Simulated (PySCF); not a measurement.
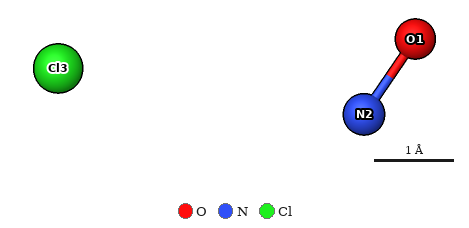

Fig. 1: The structure (ball-and-stick view, seen at a tilt; atoms are numbered from 1 in the order of the input). Sticks are drawn by distance; a stretched bond gets none, so the picture shows separate pieces. Bond lengths as drawn: N–O 1.16 Å.

NClO: single-point calculation

NClO (nitrosyl chloride), computed with RPA (PBE)/cc-pVTZ, RKS (PySCF 2.14.0).

A bond length was changed on purpose from its optimised value.

Input file (calc.py):
```python
from pyscf import gto, dft
from pyscf.gw.rpa import RPA

mol = gto.Mole()
mol.atom = '''
O      2.204041    -2.040617     0.993257
N      1.214451    -2.265967     0.424537
Cl    -1.001310     0.877440    -0.456580
'''
mol.max_memory = 1860
mol.basis = 'cc-pvtz'
mol.charge = 0
mol.verbose = 3
mol.build()

calc0 = dft.RKS(mol, xc='pbe')
calc0.conv_tol = 1e-10
calc0.grids.level = 5
calc0.kernel()
if not calc0.converged:
    calc0 = calc0.newton().run(calc0.mo_coeff, calc0.mo_occ)

rpa = RPA(calc0, frozen=7)
rpa.kernel()
e_exx = calc0.to_hf().energy_tot(calc0.make_rdm1())
e_final = e_exx + rpa.e_corr
print('E(%s) = %.9f' % ('PBE', e_final))
```

Run on 1 thread of Arm Neoverse V2, 24 GiB of memory available, shared host.

Launched with:
```bash
OMP_NUM_THREADS=1 python calc.py
```

Output:
```
SCF not converged.
SCF energy = -589.642464601487

WARN: HOMO -0.23014362952395181 > LUMO -0.2362275188599835 was found in the canonicalized orbitals.

converged SCF energy = -589.784518290323

WARN: RPA code is not well-defined for degenerate systems!

WARN: Lowest orbital energy difference: -6.0839e-03

E(RPA) = -589.655593658871  E_corr = -1.10864146205784  E_hf = -588.546952196813
E(PBE) = -589.658490701
```

Key numbers:

```csv
quantity,value
outcome,converged
total energy,−589.658491 hartree
SCF energy,−589.784518 hartree
correlation energy,−1.108641 hartree
basis functions,94
HOMO of the SCF reference,−6.26 eV
LUMO of the SCF reference,−6.43 eV
wall time,1.7 min
peak memory,0.53 GiB
```

Further notes kept with the run: occupied level above an empty one; RPA on degenerate levels.
